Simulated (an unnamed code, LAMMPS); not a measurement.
# Glassy 77Na2O-23TiO2 (mol %) (66 atoms): cost and accuracy of settings, part 3 of 4

Aim: see how far forces, energy, pressure and gap of glassy 77Na2O-23TiO2 (mol %) (66 atoms) move when the settings change, and what each change costs. A setting counts as converged where the r.m.s. difference of forces stays under 1 % of the r.m.s. force.

unnamed code; Kohn-Sham DFT, PBE, PAW (set soft_2), plane waves.

The cell: 34 Na, 5 Ti and 27 O. The quench rate of 10 K/ps far exceeds what a furnace or splat quench reaches. The network of bonds at the start is that of the classical potential that made the cell. Only the Γ point is sampled, in a cell whose shortest periodic width is 9 Å.

So far. Step 6 (Functional r2SCAN (500 eV)): Forces differ from the reference by 44 meV/Å r.m.s., 4.5 % of their size; the pressure by -3.3 GPa and the gap by +0.55 eV. It took 30 s and 11 cycles; the reference's time can't be set against it, since the two runs asked for unlike analyses. Step 7 (Functional RPBE): Forces differ from the reference by 49 meV/Å r.m.s., 5.1 % of their size; the pressure by +3.4 GPa and the gap by +0.15 eV.

## (8) Functional HSE06

HSE06 mixes in a quarter of exact exchange at short range, which counters self-interaction, at a higher cost.

This step: Kohn-Sham DFT, HSE06, PAW (set soft_2), plane waves (unnamed code).

Input file input.yaml:

```yaml
crystal:
  lattice:
    - [9.33152, 0.0, 0.0]
    - [0.0, 9.33152, 0.0]
    - [0.0, 0.0, 9.33152]
  atoms:
    [... the 66 atom lines of step 3 ...]
kpoints:
  mp_grid: { grid: [1, 1, 1] }
hamiltonian:
  xc: hse06
scf:
  occupations: { method: gaussian, width: 0.025 }
output:
  forces: true
  stress: true
  populations: true
  dos:
    method: { smearing: { sigma: 0.15 } }
    de: 0.1
    projected: { site_lists: { Na: [Na], O: [O], Ti: [Ti] } }
  eigenvalues: true
```

Run with:

```sh
$ dft run input.yaml --threads 4 --pin off --max-ram 8192MiB --backend cpu --events-out ev --progress --plain --runs-dir out
```

Numbers of over 12 decimals in the logs are rounded to 6 here.

The program printed:

```text
Warning: output.stress: scf.convergence.dr2_threshold = 1e-7 eV (the SCF's general default) is looser than the 1.6e-9 eV advised for a printed stress (1e-10 eV for each atom of the cell: 66, of which 16 are counted). What an SCF threshold leaves in a stress goes as its square root, and in the free energy as the threshold itself, and one threshold admits the most on a small cell: [...]
Warning: output.stress: scf.exx.energy_threshold = 1e-6 eV is looser than the 1.6e-7 eV advised for a stress under a hybrid functional (1e-8 eV for each atom of the cell: 66, of which 16 are counted). Every SCF of the exchange loop can meet its threshold on dr2 while the loop round them stops early: [...]
exact exchange: scf.exx.singularity resolves to wigner_seitz, which cuts the screened interaction at the faces of the exchange supercell's Wigner-Seitz cell, so that each pair interacts once, at the shortest of its separations (the periodic images that this leaves out come, [...]
[...]
Crystal: 66 atoms, lattice volume = 812.563 Å³
Basis set: ecut = 420 eV, 15895 PW (Γ), exchange–correlation on 128×128×128 points (8 copies of the dense FFT grid, shifted against one another)
Bands: 330, of which v1, the nominal top of the filled ones, is band 264 counted from 1 (263 counted from 0)
Symmetry: 1 space group operations
[...]
k-points: 1
[...]
SCF iter   1: F=—  HF=-78391.940745 eV  |F-HF|=—  |Δ(HF+E_count)|=         —  Δρ=4.50e-3  dr2=2.78e-1  ethr=1.77e-3  ⟨swp⟩=11.0  Hψ=1306  notcnv=0
[...]
SCF iter   5: F=—  HF=-78391.891858 eV  |F-HF|=—  |Δ(HF+E_count)|=   6.04e-4  Δρ=3.01e-4  dr2=5.49e-4  ethr=1.03e-7  ⟨swp⟩=2.0  Hψ=1280  notcnv=0
SCF iter   6: F=-78391.892048 eV  HF=-78391.892036 eV  |F-HF|=1.12e-5  |Δ(HF+E_count)|=   1.78e-4  Δρ=1.29e-4  dr2=1.10e-4  ethr=1.03e-7  ⟨swp⟩=3.0  Hψ=682  notcnv=0
SCF 1 stopped early in 6 iterations: F = -78391.892048 eV  dr2 = 1.10e-4
[...]
Exchange kernel: α = 0.2500, screened, ω = 0.2079 Å⁻¹, Wigner–Seitz truncation, v(0) = 870.0918 eV·Å³, q-mesh 1×1×1, nearest image of the exchange supercell L = 9.33 Å, pair-density grid 45×45×45, without the augmentation charges, whose exchange is taken in its separable form (sized by the pseudopotential files, [...]
Frozen-core exchange: fock
SCF iter   1: F=—  HF=-78389.875643 eV  |F-HF|=—  |Δ(HF+E_count)|=         —  Δρ=1.70e-2  dr2=3.54e0  ethr=2.08e-7  ⟨swp⟩=13.0  Hψ=1776  notcnv=0
[...]
SCF iter   8: F=—  HF=-78389.144008 eV  |F-HF|=—  |Δ(HF+E_count)|=   2.06e-4  Δρ=1.45e-4  dr2=2.03e-4  ethr=2.33e-8  ⟨swp⟩=5.0  Hψ=760  notcnv=0
SCF iter   9: F=-78389.143952 eV  HF=-78389.143968 eV  |F-HF|=1.69e-5  |Δ(HF+E_count)|=   3.96e-5  Δρ=4.67e-5  dr2=2.91e-5  ethr=2.33e-8  ⟨swp⟩=4.0  Hψ=697  notcnv=0
SCF 2 stopped early in 9 iterations: F = -78389.143952 eV  dr2 = 2.91e-5
  Residual-converged pass: ⟨swp⟩=4.0  Hψ=862  notcnv=0  max |occ|·‖R‖ = 6.1e-6 eV (tolerance 6.7e-6 eV)  dr2=2.92e-5  dr2_onsite=1.55e-6  max |Δocc| = 0.0e0
hybrid outer 1: dexx = +1.975e-1 eV, tail = 3.05e-4 eV
[...]
Frozen-core exchange: fock
SCF iter   1: F=—  HF=-78389.139633 eV  |F-HF|=—  |Δ(HF+E_count)|=         —  Δρ=6.52e-5  dr2=1.82e-5  ethr=2.89e-7  ⟨swp⟩=7.0  Hψ=821  notcnv=0
[...]
SCF iter   6: F=—  HF=-78389.139633 eV  |F-HF|=—  |Δ(HF+E_count)|=   1.57e-7  Δρ=3.10e-6  dr2=1.03e-7  ethr=5.11e-12  ⟨swp⟩=8.0  Hψ=830  notcnv=0  defer=3
SCF iter   7: F=-78389.139633 eV  HF=-78389.139633 eV  |F-HF|=1.73e-9  |Δ(HF+E_count)|=   2.09e-8  Δρ=5.16e-7  dr2=2.16e-9  ethr=5.11e-12  ⟨swp⟩=4.0  Hψ=702  notcnv=0  defer=2
SCF 3 converged in 7 iterations: F = -78389.139633 eV  dr2 = 2.16e-9
[...]
hybrid outer 2: dexx = +5.502e-6 eV, tail = 4.66e-8 eV, Δε = 3.50e-3 eV (about 4.90e-5 eV left of the loop's levels), ΔF = 8.22e-3 eV/Å (tail 7.41e-4)
hybrid SCF converged: 2 outer / 16 inner (+6 warm-up), last move |dexx| = 5.50e-6 eV, tail = 4.66e-8 eV
[...]
Free energy (F): -78389.139633 eV
Frozen-core exchange: fock
[...]
Internal energy: -78389.139633 eV  (E = F + TS)
E sigma→0 (E₀):  -78389.139633 eV
Fermi energy:    6.667719 eV
[...]
Σ components = -78389.139633   (vs F -78389.139633, Δ=0.00e0)
--- Forces (eV/Å), atoms counted from 1 ---
  atom   1  Na     0.17699985     0.24266188     0.57399914
  atom   2  Na    -0.40679427    -0.43143860    -0.45954560
  atom   3  Na     0.49573955    -0.37335206    -0.34930727
  atom   4  Na    -0.16603288    -1.60848024     0.27565336
[...]
atom  66  O      1.92813133    -0.21560339    -1.52401957
  max |Σ_I F_I| component: 1.71e-4 eV/Å
--- Stress (GPa, compression-positive) ---
        3.952939       0.846580       0.924450
        0.846580       8.747998       0.034372
        0.924450       0.034372       3.902267
  P = ⅓ Tr σ = 5.5344 GPa (55.344 kbar)
--- Band table (eV) ---
[...]
--- Löwdin populations: 66 sites ---
  site symbol       q [e]
     0     Na      8.2567
     1     Na      8.2636
     2     Na      8.2552
[...]
65      O      7.0759
  spilling = 0.005005 (of n_electrons = 528.000000)
```

Run time: 2.4 min. Hardware: 4 threads of Arm Neoverse V2, shared host; peak memory 2.2 GiB.

The program notes that the exchange threshold is loose for the stress and the SCF threshold is loose for the stress.

Forces differ from the reference by 121 meV/Å r.m.s., 12 % of their size; the pressure by -3.4 GPa and the gap by +1.5 eV. It took 2.4 min and 22 cycles; the reference's time can't be set against it, since the two runs asked for unlike analyses.

Read from the output:

* free energy: -78389.1396 eV
* free energy per atom: -1187.7142 eV/atom
* SCF cycles: 22
* pressure: 5.534 GPa
* r.m.s. force component: 0.9005 eV/Å
* longest force: 3.725 eV/Å
* Fermi energy: 6.668 eV
* gap (highest filled to lowest empty level): 3.431 eV
* spilling of the projection: 0.005005

Length of the force by element and coordination:

| element | coordination | atoms | mean length of the force (eV/Å) | spread | least | most |
| --- | --- | --- | --- | --- | --- | --- |
| Na | all | 34 | 0.953 | 0.428 | 0.272 | 2.08 |
| Na | 4 | 21 | 1.05 | 0.448 | 0.378 | 2.08 |
| Na | 5 | 11 | 0.793 | 0.364 | 0.272 | 1.35 |
| Na | 6 | 2 | 0.78 | 0.0678 | 0.712 | 0.848 |
| O | all | 27 | 1.68 | 0.888 | 0.267 | 3.73 |
| O | 5 | 6 | 1.80 | 0.783 | 0.644 | 3.15 |
| O | 6 | 6 | 2.01 | 0.93 | 1.02 | 3.73 |
| O | 7 | 13 | 1.61 | 0.878 | 0.267 | 3.02 |
| O | 9 | 2 | 0.786 | 6.0e-4 | 0.785 | 0.786 |
| Ti | all | 5 | 2.21 | 0.560 | 1.34 | 2.90 |
| Ti | 4 | 2 | 2.12 | 0.303 | 1.81 | 2.42 |
| Ti | 5 | 2 | 2.12 | 0.782 | 1.34 | 2.90 |
| Ti | 6 | 1 | 2.57 | 0 | 2.57 | 2.57 |

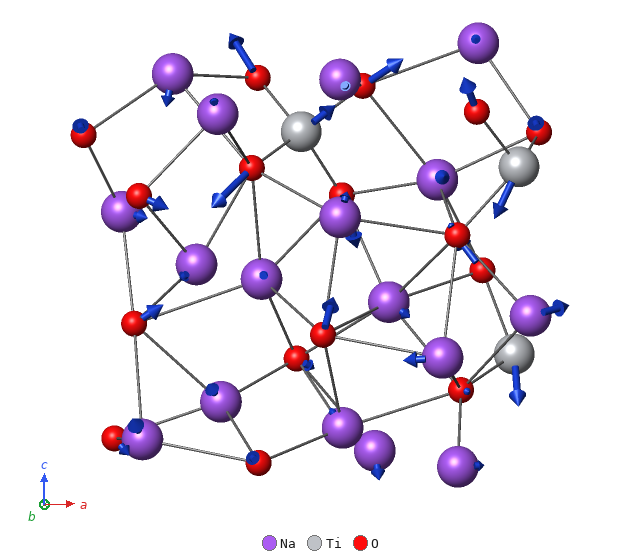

Forces as arrows; the longest in the cell is 3.73 eV/Å. Drawn is a slice 5 Å thick, seen along the normal of the ac plane.

Löwdin charges by element and coordination (they lack the spilled electrons, 0.040 e an atom on average):

| element | coordination | atoms | mean charge (e) | spread | least | most |
| --- | --- | --- | --- | --- | --- | --- |
| Na | all | 34 | 0.743 | 0.0067 | 0.728 | 0.758 |
| Na | 4 | 21 | 0.743 | 0.0068 | 0.728 | 0.753 |
| Na | 5 | 11 | 0.742 | 0.0069 | 0.732 | 0.758 |
| Na | 6 | 2 | 0.743 | 0.0024 | 0.740 | 0.745 |
| O | all | 27 | -1.09 | 0.123 | -1.35 | -0.926 |
| O | 5 | 6 | -0.987 | 0.0403 | -1.04 | -0.926 |
| O | 6 | 6 | -1.06 | 0.125 | -1.30 | -0.955 |
| O | 7 | 13 | -1.12 | 0.0868 | -1.31 | -1.03 |
| O | 9 | 2 | -1.34 | 0.0077 | -1.35 | -1.34 |
| Ti | all | 5 | 1.37 | 0.069 | 1.27 | 1.45 |
| Ti | 4 | 2 | 1.30 | 0.0281 | 1.27 | 1.32 |
| Ti | 5 | 2 | 1.41 | 0.0297 | 1.38 | 1.44 |
| Ti | 6 | 1 | 1.45 | 0 | 1.45 | 1.45 |

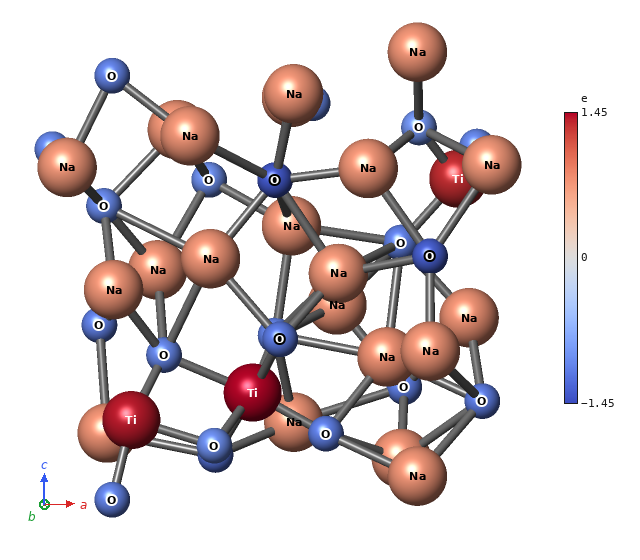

Atoms coloured by Löwdin charge. Drawn is a slice 6 Å thick, seen along the normal of the ac plane. Bonds to atoms that aren't drawn are left out.

Density of states as counts of states in windows of 1 eV (from the Fermi level), total and the larger projections:

| from (eV) | to (eV) | total | O p | Ti d | Na s |
| --- | --- | --- | --- | --- | --- |
| -14 | -7 | 0.0 | 0.0 | 0.0 | 0.0 |
| -7 | -6 | 0.2 | 0.2 | 0.0 | 0.0 |
| -6 | -5 | 32.8 | 24.6 | 5.5 | 2.0 |
| -5 | -4 | 40.7 | 34.1 | 3.3 | 1.5 |
| -4 | -3 | 39.1 | 35.8 | 0.7 | 1.4 |
| -3 | -2 | 40.8 | 38.5 | 0.3 | 0.9 |
| -2 | -1 | 8.4 | 8.0 | 0.1 | 0.1 |
| -1 | 1 | 0.0 | 0.0 | 0.0 | 0.0 |
| 1 | 2 | 2.0 | 0.1 | 0.0 | 1.3 |
| 2 | 3 | 1.1 | 0.1 | 0.2 | 0.6 |
| 3 | 4 | 15.0 | 1.6 | 8.0 | 3.8 |
| 4 | 5 | 25.5 | 3.8 | 12.7 | 5.8 |

Between -26 and -14 eV lie 62 more states.

The stored curve holds about 224 of the 528 electrons; the rest, give or take the few that broadening carries across the Fermi level, lie in deeper levels below its range.

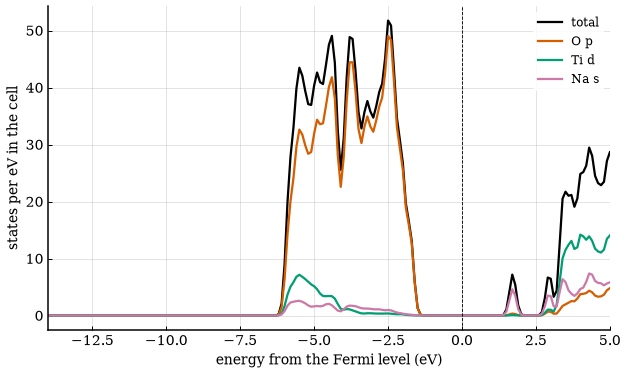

Total and projected density of states, with the broadening of the input.

The levels nearest the highest filled one (over half full), pooled over k-points and spins:

| level less the highest filled one (eV) | occupation |
| --- | --- |
| -0.386 | 2 |
| -0.373 | 2 |
| -0.293 | 2 |
| -0.249 | 2 |
| -0.0709 | 2 |
| 0 | 2 |
| 3.43 | 0 |
| 4.66 | 0 |
| 5.07 | 0 |
| 5.13 | 0 |
| 5.20 | 0 |
| 5.33 | 0 |

## (9) Cutoff 250 eV

The basis is cut, and this run measures the price in accuracy. It goes from 420 to 250 eV.

This step: Kohn-Sham DFT, PBE, PAW (set soft_2), plane waves (unnamed code).

input.yaml, the sections that differ from step 8:

```yaml
hamiltonian:
  xc: pbe
output:
  forces: true
  stress: true
  populations: true
  dos:
    method: { smearing: { sigma: 0.1 } }
    de: 0.1
    projected: { site_lists: { Na: [Na], O: [O], Ti: [Ti] } }
  eigenvalues: true
basis:
  ecutwfc: "250 eV"
# crystal, kpoints, scf: as in step 8
```

The program printed:

```text
Warning: basis.ecutwfc = 250 eV is below the records' recommended 420 eV, and the density's cutoff is lower with it unless basis.ecutrho_ratio is high enough to keep the records' density cutoff: compare with a run at a higher cutoff
[...]
Crystal: 66 atoms, lattice volume = 812.563 Å³
Basis set: ecut = 250 eV, 7153 PW (Γ), exchange–correlation on 100×100×100 points (8 copies of the dense FFT grid, shifted against one another)
Bands: 330, of which v1, the nominal top of the filled ones, is band 264 counted from 1 (263 counted from 0)
Symmetry: 1 space group operations
[...]
k-points: 1
[...]
SCF iter   1: F=—  HF=-78319.682931 eV  |F-HF|=—  |Δ(HF+E_count)|=         —  Δρ=4.91e-2  dr2=7.01e0  ethr=1.77e-3  ⟨swp⟩=5.0  Hψ=1198  notcnv=0  defer=39
[...]
SCF iter  12: F=-78317.915301 eV  HF=-78317.915301 eV  |F-HF|=5.02e-8  |Δ(HF+E_count)|=   2.48e-8  Δρ=3.09e-6  dr2=9.59e-8  ethr=1.89e-11  ⟨swp⟩=8.0  Hψ=1310  notcnv=0
SCF 1 converged in 12 iterations: F = -78317.915301 eV  dr2 = 9.59e-8
[...]
SCF converged after 12 iterations
Free energy (F): -78317.915301 eV
[...]
Internal energy: -78317.915301 eV  (E = F + TS)
E sigma→0 (E₀):  -78317.915301 eV
Fermi energy:    7.010519 eV
[...]
--- Forces (eV/Å), atoms counted from 1 ---
  atom   1  Na     0.11772453     0.28213234     0.63637260
  atom   2  Na    -0.41750909    -0.40206771    -0.41433388
  atom   3  Na     0.47188799    -0.35312372    -0.31614880
  atom   4  Na    -0.07934971    -1.57808864     0.30452429
  atom   5  Na    -0.81107096     0.77375416     0.34958838
  atom   6  Na     0.12869375     0.43849638    -0.25148424
  atom   7  Na    -0.12375882     0.32000920     0.21074032
  atom   8  Na     1.17411594     0.41384099    -1.23694921
  atom   9  Na    -0.32015523     0.36577925    -0.33842466
  atom  10  Na    -0.04684626    -0.42621824     0.04398732
  atom  11  Na     0.82304555    -0.06524212     0.15679673
  atom  12  Na    -1.34387353     0.15361968    -0.09475089
  atom  13  Na     0.09411112    -0.99014123     0.19431769
  atom  14  Na    -0.20904705     0.02680961     0.27417350
[...]
atom  65  O     -2.83657689    -3.07914333    -1.98022144
  atom  66  O      2.06744521    -0.17335452    -1.52891249
  max |Σ_I F_I| component: 8.14e-4 eV/Å
--- Stress (GPa, compression-positive) ---
        7.225136       0.912351       0.688870
        0.912351      11.792034       0.076979
        0.688870       0.076979       7.368645
  P = ⅓ Tr σ = 8.7953 GPa (87.953 kbar)
--- Band table (eV) ---
[...]
--- Löwdin populations: 66 sites ---
  site symbol       q [e]
     0     Na      8.2730
     1     Na      8.2823
     2     Na      8.2702
[...]
65      O      7.0407
  spilling = 0.004106 (of n_electrons = 528.000000)
```

Run time: 6.2 s. Hardware: 4 threads; peak memory 0.65 GiB; 23 s of CPU time.

The program notes that the cutoff lies under the one recommended for these potentials.

Forces differ from the reference by 158 meV/Å r.m.s., 16 % of their size, far over a tolerance of 1 %; the energy by +1120 meV/atom, the pressure by -0.12 GPa and the gap by -0.085 eV. The setting is coarser than the default on purpose.

## (10) All settings compared

Each row is set against the plane-wave reference (Kohn-Sham DFT, PBE, PAW (set soft_2), plane waves; r.m.s. force component 0.971 eV/Å). Energies are set beside the reference only for runs with its functional, potentials and electron count. The program adds a Pulay correction for the finite basis to its stress, so pressure follows the cutoff otherwise than in a code without one. Times are for 4 threads of Arm Neoverse V2, shared host. The reference's time includes ELF and grids, which some other runs skip.

| run | Δ force, r.m.s. (meV/Å) | share of r.m.s. force (%) | Δ energy (meV/atom) | Δ pressure (GPa) | Δ gap (eV) | cycles | time | host memory (GiB) |
| --- | --- | --- | --- | --- | --- | --- | --- | --- |
| reference | - | - | - | - | - | 11 | 11 s | 1.1 |
| support functions low | 1.24 | 0.128 | -3.40 | -0.0057 | 0.0014 | 12 | 2 min | 2.6 |
| charge +1 (spin polarised) | 137 | 14.1 | - | - | - | 32 | 35 s | 1.7 |
| functional r2SCAN (500 eV) | 43.6 | 4.49 | - | -3.27 | 0.549 | 11 | 30 s | 2.3 |
| functional RPBE | 49.5 | 5.10 | - | 3.43 | 0.149 | 12 | 9.9 s | 1.1 |
| functional HSE06 | 121 | 12.4 | - | -3.39 | 1.46 | 22 | 2.4 min | 2.2 |
| cutoff 250 eV | 158 | 16.3 | 1120 | -0.125 | -0.0853 | 12 | 6.2 s | 0.65 |

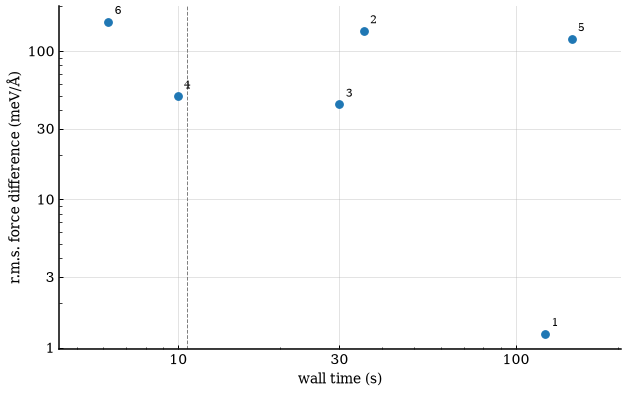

Force difference from the reference against wall time; the dashed line marks the reference's time. Points: 1 support functions low; 2 charge +1 (spin polarised); 3 functional r2SCAN (500 eV); 4 functional RPBE; 5 functional HSE06; 6 cutoff 250 eV.

[end of part 3 of 4]

[Logs are printed without paths, hosts, clocks, repeated set-up lines and the standing remarks that a program may print on its own settings, such as how far it seeks lower states.]

[Hosts, paths, dates, database ids (printed as entryN), source tags and the programs' standing remarks are cut or masked in the printed files.]
